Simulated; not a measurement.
# CH₅Ge₂N (SMILES [GeH3][C]1=[N][GeH2]1): what the fields show

Input file:

```
crystal:
  periodic: [false, false, false]
  atoms:
    - { symbol: Ge, position_ang: [-0.4006, 1.0954, -0.977] }
    - { symbol: C, position_ang: [0.4471, -0.3182, -0.1214] }
    - { symbol: "N", position_ang: [1.4768, -1.2232, -0.1517] }
    - { symbol: Ge, position_ang: [0.5513, -1.4045, 1.2689] }
    - { symbol: H, position_ang: [-0.9131, 0.6835, -2.4146] }
    - { symbol: H, position_ang: [-1.6792, 1.5753, -0.1454] }
    - { symbol: H, position_ang: [0.5497, 2.3425, -1.1177] }
    - { symbol: H, position_ang: [-0.737, -2.2962, 1.1025] }
    - { symbol: H, position_ang: [0.7934, -0.5009, 2.5393] }
basis:
  gaussian:
    orbitals: cc-pVDZ
hamiltonian:
  xc:
    name: B2PLYP
output:
  orbitals: {}
```

Run with:

```sh
python run_energy.py --basis cc-pVDZ
```

The fields and orbitals are those of the mean-field reference, not of the correlated method.

Theory: SCF B2PLYP, Gaussian basis.

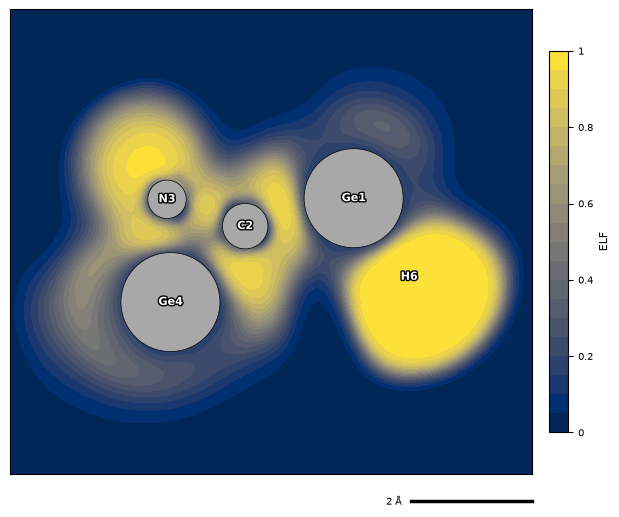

Figure 1. Electron localisation function on the plane of atoms N3, C2 and Ge4. Grey discs cover the atomic cores.

Interpret the plot.

Answer. Atoms in the plane: Ge, C, N and H.
C–N (1.37 Å): the ELF peaks at about 0.85 between the atoms: a covalent bond.
Ge–N (1.71 Å): the ELF peaks at about 0.80 in the valence shell of N, 0.6 Å from its nucleus, and is about 0.35 at the midpoint.
C–Ge (1.77 Å): the ELF peaks at about 0.80 in the valence shell of C, 0.6 Å from its nucleus, and is about 0.35 at the midpoint.
Ge–H (1.60 Å): the ELF climbs to about 1 towards the hydrogen.
C–Ge (1.86 Å): the ELF peaks at about 0.95 in the valence shell of C, 0.7 Å from its nucleus, and is about 0.60 at the midpoint.
The ELF also peaks beside N3, away from the bonds: lone-pair regions.

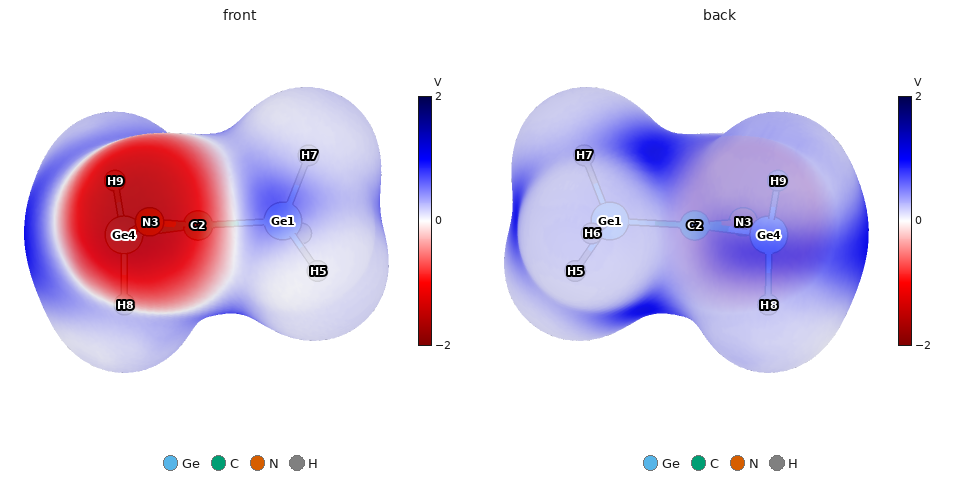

Figure 2. The molecular electrostatic potential painted on the density surface at 0.001 e/bohr³, seen from the front and from behind; red is negative and blue positive.

Which sites attract a positive test charge, and which a negative one?

Answer. A positive charge is drawn to the negative regions and a negative charge to the positive ones. The most negative region (about −1.5 V) lies over N3, the most positive (about +1.0 V) over Ge1. N3 is a likely acceptor of a hydrogen bond.

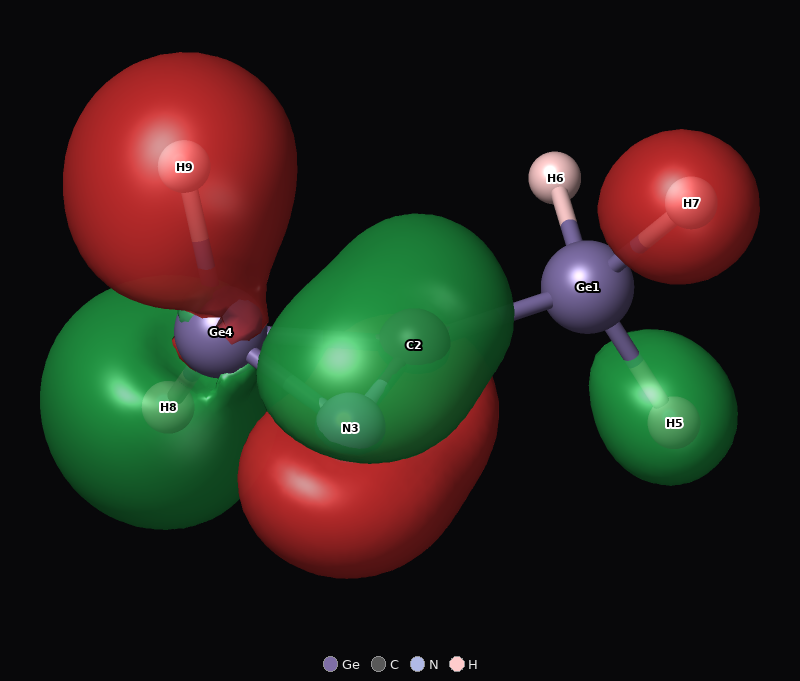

Figure 3. The HOMO−1 at ±0.08 Å⁻³ᐟ² (green and red are the two phases), seen at a tilt.

Where does this orbital lie, and at what energy?

Answer. By Hirshfeld shares it lies mainly on N3 (about 30 %), Ge4 (about 20 %), C2 (about 15 %), H8 (about 15 %) and H9 (about 10 %). Its energy is −9.32 eV.

The run behind this (9 atoms in its input) took 8.9 s on one thread of Arm Neoverse V2. The host was shared, and the program was a development build.
